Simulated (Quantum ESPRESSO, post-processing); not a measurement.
# BP(110), H on both faces: a series in the number of layers, part 5 of 12

What law, if any, do the results for BP(110), H on both faces follow against the number of layers?

Quantum ESPRESSO 7.5; plane-wave DFT, PBE, GBRV ultrasoft pseudopotentials.

So far. Step 2 (Variable-cell relaxation of the reference):  The last row is no step: it is a fresh SCF in the final cell with a new plane-wave basis, +0 meV from the row before. Step 4 (Relaxation with pw.x, 3 layers): The relaxation lowers the energy by 9 meV an atom.

## 7. Self-consistent run, 3 layers: field 0.1 V/Å

The same atoms in a field; the change of the dipole measures the screening.

The input, m0.f1.in:

```
&control
  prefix = 'm0.f1'
  outdir = './out'
  pseudo_dir = './pseudo'
  calculation = 'scf'
  tprnfor = .true.
  tefield = .true.
  dipfield = .true.
/
&system
  ibrav = 0
  nat = 10
  ntyp = 3
  ecutwfc = 40
  ecutrho = 200
  occupations = 'smearing'
  smearing = 'fd'
  degauss = 0.002
  edir = 3
  emaxpos = 0.97
  eopreg = 0.04
  eamp = 0.00194469
  nbnd = 18
/
&electrons
  conv_thr = 1e-09
  mixing_beta = 0.4
  electron_maxstep = 120
  mixing_mode = 'plain'
  startingpot = 'file'
/
ATOMIC_SPECIES
  H   1.0080  h_pbe_v1.4.uspp.F.UPF
  B   10.8100  b_pbe_v1.4.uspp.F.UPF
  P   30.9738  p_pbe_v1.5.uspp.F.UPF
CELL_PARAMETERS angstrom
  4.54541306200000 0.00000000000000 0.00000000000000
  0.00000000000000 3.21512276000000 0.00000000000000
  0.00000000000000 0.00000000000000 21.53769084318572
ATOMIC_POSITIONS crystal
  H   0.425649178200 0.500000000000 0.374279953700
  H   0.854151379900 0.000000000000 0.378549645100
  B   0.002024960100 0.000000000000 0.425274286100
  P   0.243096123200 0.500000000000 0.427887210700
  B   0.505225108000 0.500000000000 0.500000000000
  P   0.753301086600 0.000000000000 0.500000000000
  B   0.002024960100 0.000000000000 0.574725713900
  P   0.243096123200 0.500000000000 0.572112789300
  H   0.854151379900 0.000000000000 0.621450354900
  H   0.425649178200 0.500000000000 0.625720046300
K_POINTS automatic
  4 6 1 0 0 0
```

The run is started by

```
cp -r out/m0.f0.save out/m0.f1.save
OMP_NUM_THREADS=1 mpirun -n 4 pw.x -nk 2 -in m0.f1.in > m0.f1.out
```

The program printed:

```text
[banner, memory and clock lines left out]
Program PWSCF v.7.5 starts
[citation notice left out]

[...]
bravais-lattice index     =            0
     lattice parameter (alat)  =       8.5896  a.u.
     unit-cell volume          =    2124.0594 (a.u.)^3
     number of atoms/cell      =           10
     number of atomic types    =            3
     number of electrons       =        28.00
     number of Kohn-Sham states=           18
     kinetic-energy cutoff     =      40.0000  Ry
     charge density cutoff     =     200.0000  Ry
     scf convergence threshold =      1.0E-09
     mixing beta               =       0.4000
     number of iterations used =            8  plain     mixing
     Exchange-correlation=  SLA  PW   PBX  PBC
                           (   1   4   3   4   0   0   0)

[...]
PseudoPot. # 1 for H  read from file:
     ./pseudo/h_pbe_v1.4.uspp.F.UPF
     Pseudo is Ultrasoft, Zval =  1.0
     Generated by new atomic code, or converted to UPF format
     Using radial grid of  615 points,  2 beta functions with:
                l(1) =   0
                l(2) =   0
     Q(r) pseudized with  8 coefficients,  rinner =    0.700

     PseudoPot. # 2 for B  read from file:
     ./pseudo/b_pbe_v1.4.uspp.F.UPF
     Pseudo is Ultrasoft + core correction, Zval =  3.0
     Generated by new atomic code, or converted to UPF format
     Using radial grid of  781 points,  4 beta functions with:
                l(1) =   0
                l(2) =   0
                l(3) =   1
                l(4) =   1
     Q(r) pseudized with  8 coefficients,  rinner =    1.100   1.100   1.100

     PseudoPot. # 3 for P  read from file:
     ./pseudo/p_pbe_v1.5.uspp.F.UPF
     Pseudo is Ultrasoft + core correction, Zval =  5.0
     Generated by new atomic code, or converted to UPF format
     Using radial grid of  903 points,  6 beta functions with:
                l(1) =   0
                l(2) =   0
                l(3) =   1
                l(4) =   1
                l(5) =   2
                l(6) =   2
     Q(r) pseudized with  8 coefficients,  rinner =    1.300   1.300   1.300
                                                       1.300   1.300

     atomic species   valence    mass     pseudopotential
     H                 1.00     1.00800     H ( 1.00)
     B                 3.00    10.81000     B ( 1.00)
     P                 5.00    30.97380     P ( 1.00)

     No symmetry found

[...]
number of k points=    14  Fermi-Dirac smearing, width (Ry)=  0.0020
[...]
Dense  grid:   101499 G-vectors     FFT dimensions: (  40,  27, 192)

     Smooth grid:    72613 G-vectors     FFT dimensions: (  36,  25, 180)

     The initial density is read from file :
     ./out/m0.f1.save/charge-density

     negative rho (up, down):  4.242E-04 0.000E+00

     Adding external electric field

     Computed dipole along edir(3) :
        Dipole                0.0000 Ry au,          0.0000 Debye
        Dipole field          0.0000 Ry au,

        E field amplitude [Ha a.u.]:  1.9447E-03
        Potential amp.        0.1520 Ry
        Total length         39.0723 bohr

     Starting wfcs are   28 randomized atomic wfcs

     per-process dynamical memory:    47.2 Mb

     Self-consistent Calculation

     iteration #  1     ecut=    40.00 Ry     beta= 0.40
     Davidson diagonalization with overlap
     c_bands:  1 eigenvalues not converged
     c_bands:  1 eigenvalues not converged
     c_bands:  1 eigenvalues not converged
     c_bands:  1 eigenvalues not converged
     c_bands:  2 eigenvalues not converged
     c_bands:  1 eigenvalues not converged
     ethr =  1.00E-05,  avg # of iterations = 19.4

     negative rho (up, down):  4.244E-04 0.000E+00

     Adding external electric field

     Computed dipole along edir(3) :
        Dipole                0.1854 Ry au,          0.4713 Debye
        Dipole field          0.0011 Ry au,

        E field amplitude [Ha a.u.]:  1.9447E-03
        Potential amp.        0.0662 Ry
        Total length         39.0723 bohr

     total energy              =     -70.58848483 Ry
     estimated scf accuracy    <       0.00471196 Ry

     iteration #  2     ecut=    40.00 Ry     beta= 0.40
[...]
negative rho (up, down):  4.246E-04 0.000E+00

[...]
Dipole                0.0825 Ry au,          0.2098 Debye
[...]
E field amplitude [Ha a.u.]:  1.9447E-03
[...]
total energy              =     -70.58946294 Ry
     estimated scf accuracy    <       0.00993652 Ry

     iteration #  3     ecut=    40.00 Ry     beta= 0.40
[...]
negative rho (up, down):  4.247E-04 0.000E+00

[...]
Dipole                0.0787 Ry au,          0.2001 Debye
[...]
E field amplitude [Ha a.u.]:  1.9447E-03
[...]
total energy              =     -70.59070142 Ry
     estimated scf accuracy    <       0.00003283 Ry

     iteration #  4     ecut=    40.00 Ry     beta= 0.40
[...]
c_bands:  1 eigenvalues not converged
     c_bands:  1 eigenvalues not converged
[...]
negative rho (up, down):  4.244E-04 0.000E+00

[...]
Dipole                0.0834 Ry au,          0.2119 Debye
[...]
E field amplitude [Ha a.u.]:  1.9447E-03
[...]
total energy              =     -70.59079455 Ry
     estimated scf accuracy    <       0.00002065 Ry

     iteration #  5     ecut=    40.00 Ry     beta= 0.40
[...]
negative rho (up, down):  4.244E-04 0.000E+00

[...]
Dipole                0.0843 Ry au,          0.2142 Debye
[...]
E field amplitude [Ha a.u.]:  1.9447E-03
[...]
total energy              =     -70.59079736 Ry
     estimated scf accuracy    <       0.00000022 Ry

     iteration #  6     ecut=    40.00 Ry     beta= 0.40
[...]
negative rho (up, down):  4.242E-04 0.000E+00

[...]
Dipole                0.0839 Ry au,          0.2132 Debye
[...]
E field amplitude [Ha a.u.]:  1.9447E-03
[...]
total energy              =     -70.59079788 Ry
     estimated scf accuracy    <       0.00000025 Ry

     iteration #  7     ecut=    40.00 Ry     beta= 0.40
[...]
negative rho (up, down):  4.242E-04 0.000E+00

[...]
Dipole                0.0839 Ry au,          0.2133 Debye
[...]
E field amplitude [Ha a.u.]:  1.9447E-03
[...]
total energy              =     -70.59079792 Ry
     estimated scf accuracy    <       0.00000001 Ry

     iteration #  8     ecut=    40.00 Ry     beta= 0.40
[...]
negative rho (up, down):  4.241E-04 0.000E+00

[...]
Dipole                0.0840 Ry au,          0.2136 Debye
[...]
E field amplitude [Ha a.u.]:  1.9447E-03
[...]
total energy              =     -70.59079792 Ry
     estimated scf accuracy    <       0.00000003 Ry

     iteration #  9     ecut=    40.00 Ry     beta= 0.40
[...]
negative rho (up, down):  4.241E-04 0.000E+00

[...]
Dipole                0.0841 Ry au,          0.2138 Debye
[...]
E field amplitude [Ha a.u.]:  1.9447E-03
[...]
total energy              =     -70.59079792 Ry
     estimated scf accuracy    <          3.3E-09 Ry

     iteration # 10     ecut=    40.00 Ry     beta= 0.40
[...]
negative rho (up, down):  4.240E-04 0.000E+00

[...]
Dipole                0.0840 Ry au,          0.2134 Debye
[...]
E field amplitude [Ha a.u.]:  1.9447E-03
[...]
End of self-consistent calculation

          k = 0.0000 0.0000 0.0000 (  9057 PWs)   bands (ev):

   -15.7838 -13.9291 -11.9558  -9.2866  -7.9474  -7.8492  -6.4319  -5.5288
    -5.4778  -4.5266  -2.9614  -2.7332  -2.5718  -1.4847   0.9889   1.5709
     2.2188   2.6836

          k = 0.0000 0.2356 0.0000 (  9094 PWs)   bands (ev):

   -15.4599 -13.6345 -11.7696  -9.2086  -7.9784  -7.6256  -6.2019  -5.8914
    -5.5247  -5.3639  -4.2705  -3.0838  -2.9702  -2.6783   1.4749   2.2236
     2.5349   2.9068

[...]
the Fermi energy is    -0.8869 ev

!    total energy              =     -70.59079792 Ry
     estimated scf accuracy    <          5.6E-10 Ry
     smearing contrib. (-TS)   =      -0.00000000 Ry
     internal energy E=F+TS    =     -70.59079792 Ry

     The total energy is F=E-TS. E is the sum of the following terms:
     one-electron contribution =    -683.76508028 Ry
     hartree contribution      =     347.54218585 Ry
     xc contribution           =     -29.72973568 Ry
     ewald contribution        =     295.36211709 Ry
     electric field correction =      -0.00028489 Ry

     convergence has been achieved in  10 iterations

     negative rho (up, down):  4.240E-04 0.000E+00

     Forces acting on atoms (cartesian axes, Ry/au):

     atom    1 type  1   force =     0.00038648   -0.00000001   -0.00049685
     atom    2 type  1   force =    -0.00019772    0.00000000   -0.00074484
     atom    3 type  2   force =    -0.00020794    0.00000002    0.00004507
     atom    4 type  3   force =    -0.00014741   -0.00000002    0.00088945
     atom    5 type  2   force =     0.00056936    0.00000001   -0.00032286
     atom    6 type  3   force =    -0.00023507    0.00000003    0.00028778
     atom    7 type  2   force =    -0.00039976   -0.00000005   -0.00034123
     atom    8 type  3   force =    -0.00011678    0.00000004    0.00049437
     atom    9 type  1   force =     0.00018124   -0.00000001    0.00007285
     atom   10 type  1   force =     0.00016759   -0.00000000    0.00011626

     Total force =     0.001740     Total SCF correction =     0.000069

[...]
```

Elapsed: 17 s, on 4 MPI ranks of Arm Neoverse V2, shared host; peak memory 0.4 GiB; 67 s of CPU time.

Numbers from this step:

| Property | Result |
| --- | --- |
| free energy | -960.4367 eV |
| Fermi energy | -0.8869 eV |
| dipole along the normal | 0.04443 e·Å |
| valence top, on the run's zero | -1.485 eV |
| conduction bottom, on the run's zero | 0.9889 eV |
| gap by band count | 2.474 eV |

## 8. Potential by pp.x, 3 layers

The input, m0.f1.pot.in:

```
&inputpp
  prefix = 'm0.f1'
  outdir = './out'
  filplot = 'm0.f1.pot.dat'
  plot_num = 11
/
```

The run is started by

```
OMP_NUM_THREADS=1 mpirun -n 4 pp.x -in m0.f1.pot.in > m0.f1.pot.out
```

The program printed:

```text
[banner, memory and clock lines left out]
Program POST-PROC v.7.5 starts
[citation notice left out]

[...]
./out/m0.f1.save/

[...]
negative rho (up, down):  4.240E-04 0.000E+00

     Adding external electric field

     Computed dipole along edir(3) :
        Dipole                0.0840 Ry au,          0.2134 Debye
        Dipole field          0.0005 Ry au,

        E field amplitude [Ha a.u.]:  1.9447E-03
        Potential amp.        0.1131 Ry
        Total length         39.0723 bohr

     Calling punch_plot, plot_num =  11

     Adding external electric field

     Computed dipole along edir(3) :
        Dipole                0.0840 Ry au,          0.2134 Debye
        Dipole field          0.0005 Ry au,

        E field amplitude [Ha a.u.]:  1.9447E-03
        Potential amp.        0.1131 Ry
        Total length         39.0723 bohr

     Writing data to file  m0.f1.pot.dat
     Message from routine chdens:
     namelist plot not found or invalid, exiting
```

Wall time 0.9 s (4 MPI ranks); peak memory 0.11 GiB.

This step gave:

| Item | Value |
| --- | --- |
| slope of the potential above | 0.10000 eV/Å |
| upper vacuum line continued to the top atoms, over the valence top | 4.696 eV |
| slope of the potential below | 0.10000 eV/Å |
| lower vacuum line continued to the bottom atoms, over the valence top | 4.705 eV |

Electrostatic potential energy of an electron, with the sawtooth; zero at the highest filled level of the SCF mesh. The potential energy, planar mean by z:

| z (Å) | potential energy, planar mean (eV) |
| --- | --- |
| 0 | 4.30 |
| 1 | 4.00 |
| 2 | 4.10 |
| 3 | 4.20 |
| 4 | 4.30 |
| 5 | 4.40 |
| 6 | 4.49 |
| 7 | 4.44 |
| 8 | 1.28 |
| 9 | -10.2 |
| 10 | -2.56 |
| 11 | -10.3 |
| 12 | -8.05 |
| 13 | -1.36 |
| 14 | 3.87 |
| 15 | 4.82 |
| 16 | 4.95 |
| 17 | 5.05 |
| 18 | 5.15 |
| 19 | 5.25 |
| 20 | 5.35 |
| 21 | 5.25 |

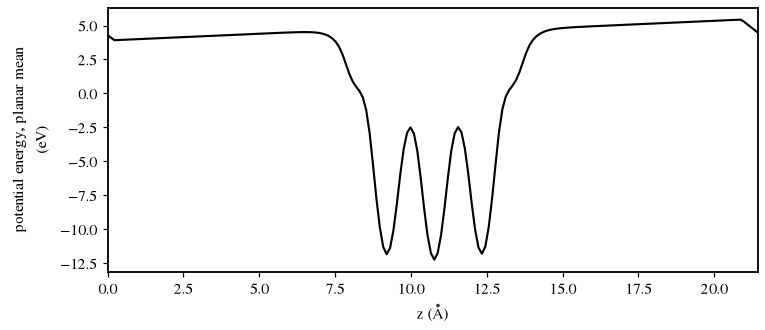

Potential energy, planar mean, plotted against z.

The slope in the vacuum is 0.100 eV/Å for an applied 0.10 V/Å, as it should be.

## 9. Response between 0 and 0.1 V/A, ions held, 3 layers

The polarisability follows from the two dipoles.

This step gave:

```
change of slope in the vacuum : 0.10000 eV/Å
polarisability a cell         : 6.398 Å³
sheet polarisability 4πα/A    : 5.501 Å
```

Change of the potential energy, second field less first against z:

| z (Å) | change of the potential energy, second field less first (eV) |
| --- | --- |
| 0 | -0.400 |
| 1 | -0.701 |
| 2 | -0.601 |
| 3 | -0.501 |
| 4 | -0.401 |
| 5 | -0.301 |
| 6 | -0.202 |
| 7 | -0.106 |
| 8 | -0.0404 |
| 9 | -0.0218 |
| 10 | -0.00945 |
| 11 | 0.00368 |
| 12 | 0.0136 |
| 13 | 0.0294 |
| 14 | 0.0646 |
| 15 | 0.150 |
| 16 | 0.249 |
| 17 | 0.349 |
| 18 | 0.449 |
| 19 | 0.549 |
| 20 | 0.649 |
| 21 | 0.547 |

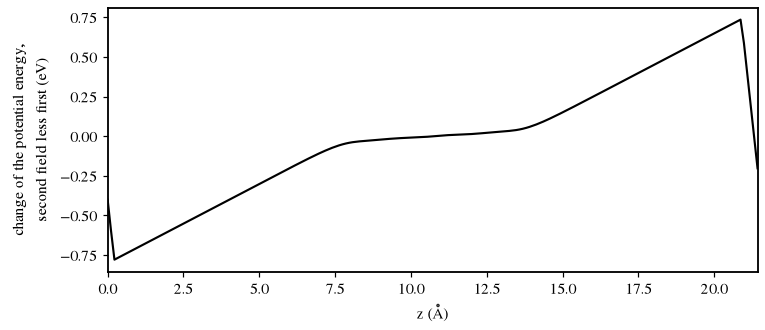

Change of the potential energy, second field less first against z.

[end of part 5 of 12]

[Logs are printed without paths, hosts, clocks, repeated set-up lines and the standing remarks that a program may print on its own settings, such as how far it seeks lower states.]

[Hosts, paths, dates, database ids (printed as entryN), source tags and the programs' standing remarks are cut or masked in the printed files.]

[Maps of the electrostatic potential energy from the unnamed code leave out the sawtooth potential of an applied field or a dipole correction, so their vacuum need not be flat; planar profiles and work functions include it.]
